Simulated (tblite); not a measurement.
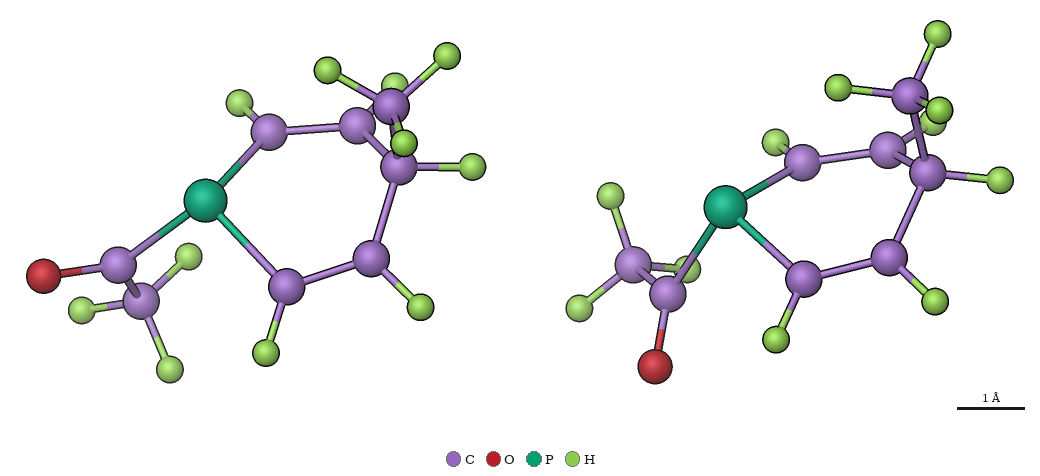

Two geometries of C$_{8}$H$_{11}$OP, drawn at one scale. One is the start of a relaxation, the other its converged end. The picture is a ball-and-stick view, seen from a free direction.

All numbers below come from tblite, GFN2-xTB geometry optimisation, gas phase. 

Which of the two is the end point?

Answer. The right one is the relaxed one. After 207 geometry steps the energy has fallen by 88.4 kJ/mol. The O atom moves most after the best rigid fit: 1.94 Å. Largest moves by element: O 1.94 Å, H 1.82 Å, C 0.71 Å, P 0.11 Å. Among the contacts that change: C–P 1.872 → 1.811 Å, C–H 1.135 → 1.088 Å, C–P 1.850 → 1.806 Å, C–C 1.461 → 1.503 Å. Among the angles between lasting bonds that change: C–P–C 109.5° → 100.9°, P–C–C 112.9° → 121.0°, P–C–C 114.3° → 121.5°. Among other motions, torsion angles change about C–P by about 80°, C–C by about 25°.
